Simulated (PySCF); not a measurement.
# B2PLYP/cc-pVDZ run of C2H5NO2 (SMILES NC(O)=CO)

Aim: the vertical ionisation energy of C2H5NO2 at B2PLYP/cc-pVDZ, from 2 runs. 

The results are computed with PySCF 2.14.0.

### Step 1. Starting point

C2H5NO2: 10 atoms, total charge 0, spin state singlet. SMILES: `NC(O)=CO`. The shape is that of a PBE0-D4/def2-TZVP optimisation.

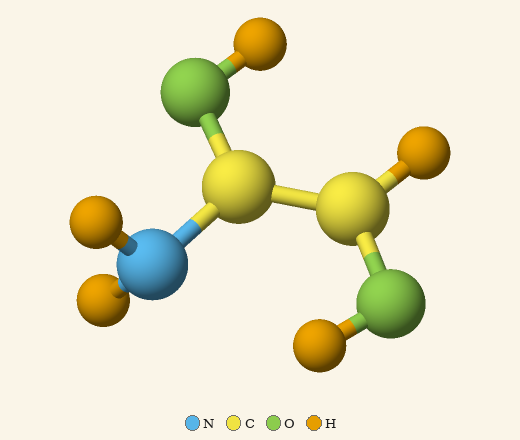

The structure, seen from a chosen angle (nitrogen blue, carbon yellow, oxygen green, hydrogen amber).

### Step 2. The energy at B2PLYP/cc-pVDZ

job.py

```python
# NC(O)=CO
from pyscf import gto, dft, mp

system = gto.Mole()
system.atom = [
    ('N', (0.626700, 1.158600, 0.097800)),
    ('C', (0.030700, -0.020300, -0.380800)),
    ('O', (0.058900, -0.172600, -1.744700)),
    ('C', (-0.503100, -0.882600, 0.482800)),
    ('O', (-0.503500, -0.683100, 1.824900)),
    ('H', (0.167300, 1.983300, -0.272900)),
    ('H', (1.606000, 1.210300, -0.160600)),
    ('H', (-0.366300, -1.002700, -1.981800)),
    ('H', (-0.978200, -1.809000, 0.183000)),
    ('H', (-0.055400, 0.166900, 1.955000)),
]
system.basis = 'cc-pvdz'
system.verbose = 3
system.max_memory = 1860
system.build()

mf = dft.RKS(system)
mf.xc = '0.53*HF + 0.47*B88, 0.73*LYP'
mf.grids.level = 5
mf.conv_tol = 1e-10
mf.kernel()
if not mf.converged:
    mf = mf.newton().run(mf.mo_coeff, mf.mo_occ)

pt = mp.MP2(mf, frozen=5).run()
e_tot = mf.e_tot + 0.27 * pt.e_corr
print('PT2 part  %.8f' % (0.27 * pt.e_corr))
print('E(%s) = %.9f' % ('B2PLYP', e_tot))
```

On the command line:

```
$ OMP_NUM_THREADS=1 python job.py
```

Output:

```text
converged SCF energy = -283.86736582468
E(RMP2) = -284.850163835232  E_corr = -0.982798010552416
E(SCS-RMP2) = -284.822795695356  E_corr = -0.955429870676431
PT2 part  -0.26535546
E(B2PLYP) = -284.132721288
```

Wall time 27 s (1 thread of Arm Neoverse V1, shared host); peak memory 0.48 GiB.

### Step 3. The doublet cation at the same level

calc.py

```python
from pyscf import gto, dft, mp

molecule = gto.Mole()
molecule.atom = [
    ('N', (0.626700, 1.158600, 0.097800)),
    ('C', (0.030700, -0.020300, -0.380800)),
    ('O', (0.058900, -0.172600, -1.744700)),
    ('C', (-0.503100, -0.882600, 0.482800)),
    ('O', (-0.503500, -0.683100, 1.824900)),
    ('H', (0.167300, 1.983300, -0.272900)),
    ('H', (1.606000, 1.210300, -0.160600)),
    ('H', (-0.366300, -1.002700, -1.981800)),
    ('H', (-0.978200, -1.809000, 0.183000)),
    ('H', (-0.055400, 0.166900, 1.955000)),
]
molecule.charge = 1
molecule.basis = 'cc-pvdz'
molecule.verbose = 3
molecule.spin = 1
molecule.max_memory = 1860
molecule.build()

calc0 = dft.UKS(molecule, xc='0.53*HF + 0.47*B88, 0.73*LYP')
calc0.grids.level = 5
calc0.conv_tol = 1e-10
calc0.kernel()
if not calc0.converged:
    calc0 = calc0.newton().run(calc0.mo_coeff, calc0.mo_occ)

pt = mp.MP2(calc0, frozen=5).run()
energy = calc0.e_tot + 0.27 * pt.e_corr
print('PT2 part  %.8f' % (0.27 * pt.e_corr))
print('Final energy', energy)
```

On the command line:

```
$ OMP_NUM_THREADS=1 python calc.py
```

Output:

```text
converged SCF energy = -283.586441920163  <S^2> = 0.75846456  2S+1 = 2.0084467
E(UMP2) = -284.552154267894  E_corr = -0.965712347731187
E(SCS-UMP2) = -284.521288565986  E_corr = -0.934846645822503
PT2 part  -0.26074233
Final energy -283.8471842540505
```

It took 65 s on 1 thread of Arm Neoverse V1, shared host; peak memory 0.51 GiB.

### Step 4. What came out

Level: B2PLYP/cc-pVDZ, 5 core orbitals frozen.

| quantity | value |
| --- | --- |
| singlet C2H5NO2: total energy | -284.13272 Eh |
| singlet C2H5NO2: dipole moment | 1.58 D |
| singlet C2H5NO2: HOMO energy (SCF part's orbitals) | -6.51 eV |
| singlet C2H5NO2: LUMO energy (SCF part's orbitals) | 2.72 eV |
| singlet C2H5NO2: HOMO–LUMO gap (SCF part's orbitals) | 9.24 eV |
| doublet cation: total energy | -283.84718 Eh |
| doublet cation: HOMO energy (SCF part's orbitals) (highest over α and β) | -14.95 eV |
| doublet cation: LUMO energy (SCF part's orbitals) (lowest over α and β) | -8.78 eV |
| doublet cation: ⟨S²⟩ | 0.758 |
| vertical ionisation energy (to the doublet cation) | 7.770 eV |

**Reading.** The vertical ionisation energy comes to 7.77 eV (750 kJ/mol). The negative HOMO energy of the first species, 6.51 eV, lies 1.26 eV below that difference. Mulliken charges (singlet C2H5NO2) run from -0.25 on O3 to +0.15 on H10; they depend strongly on the basis. Mulliken charges (doublet cation) run from -0.19 on N1 to +0.29 on C4.
